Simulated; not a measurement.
## Run report: BeAs2C, Wannier-function calculation

BeAs2C (4 atoms in the cell), set up with DFT, PBE, plane waves, PAW.

The structure was built on a prototype by a generator; it need not be a known phase. The geometry comes from this level: r2SCAN.

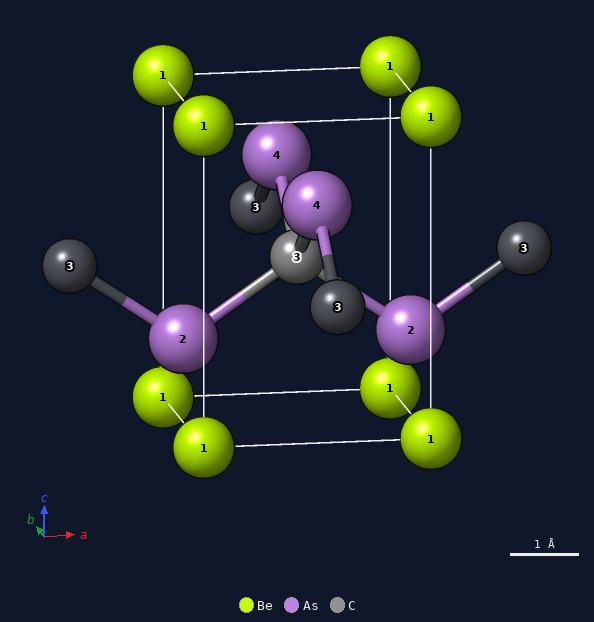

Fig. 1: The structure (ball-and-stick view of the cell of the calculation, seen slightly off an axis; neighbours outside the cell are drawn fainter; atoms are numbered from 1 in the order of the input). An atom can appear more than once, as a periodic image.

## Input file
```yaml
crystal:
  lattice:
    - [3.4247098059, 0.0, 0.0]
    - [0.0, 3.4247098059, 0.0]
    - [0.0, 0.0, 4.8968630516]
  atoms:
    - { symbol: Be, position: [0.0, 0.0, 0.0] }
    - { symbol: As, position: [0.0, 0.5, 0.2605674636] }
    - { symbol: C, position: [0.5, 0.5, 0.5] }
    - { symbol: As, position: [0.5, 0.0, 0.7394325364] }
kpoints:
  mp_grid: { grid: [6, 6, 4] }
  band_path:
    path:
      - [[0.0, 0.0, 0.0], [0.0, 0.5, 0.0], [0.5, 0.5, 9.415943890557e-33], [0.0, 0.0, 0.0], [7.46228255993e-50, 0.0, 0.5], [7.46228255993e-50, 0.5, 0.5], [0.5, 0.5, 0.5], [7.46228255993e-50, 0.0, 0.5]]
      - [[0.0, 0.5, 0.0], [7.46228255993e-50, 0.5, 0.5]]
      - [[0.5, 0.5, 9.415943890557e-33], [0.5, 0.5, 0.5]]
    npoints: 10
hamiltonian:
  xc: pbe
scf:
  occupations: { method: fermi_dirac, width: 0.02 }
  n_extra_bands: 16
output:
  forces: false
  stress: false
  eigenvalues: true
  wannier:
    kmesh: [6, 6, 4]
    projections:
      - { species: C, l: s, shell: 2 }
      - { species: C, l: p, shell: 2 }
      - { species: As, l: s, shell: 4 }
      - { species: As, l: p, shell: 4 }
      - { species: Be, l: s, shell: 2 }
      - { species: Be, l: p, shell: 2 }
    minimise: true
    write_hr: true
    conv_tol: 1.0e-08
    max_iter: 1000
    disentanglement: { window: [2.64, 14.64], frozen_window: [-1.36, 18.64] }
```

Hardware: 4 threads of Arm Neoverse V2, 24 GiB of memory available, shared host.

Run as:
```bash
dft run input.yaml --threads 4 --pin off --max-ram 3686MiB --backend cpu --events-out ev --progress --plain --runs-dir out
```

## Output
```
Error: invalid value for `output.wannier.disentanglement.frozen_window`: [-1.36, 18.64] eV must nest inside the outer window [2.64, 14.64] eV
```

## What the run reported

```tsv
quantity	value
outcome	refused by the program
space group (tolerance 0.01 Å)	P-4m2 (115)
```

## What went wrong

Some settings of this run were drawn to be unusual or wrong. The program refused the input: “invalid value for `output.wannier.disentanglement.frozen_window`: [-1.36, 18.64] eV must nest inside the outer window [2.64, 14.64] eV”

Cost: the run behind this (4 atoms in its input) lasted 0.05 s of wall time on 4 threads of Arm Neoverse V2. The machine was shared, and the program was a development build.
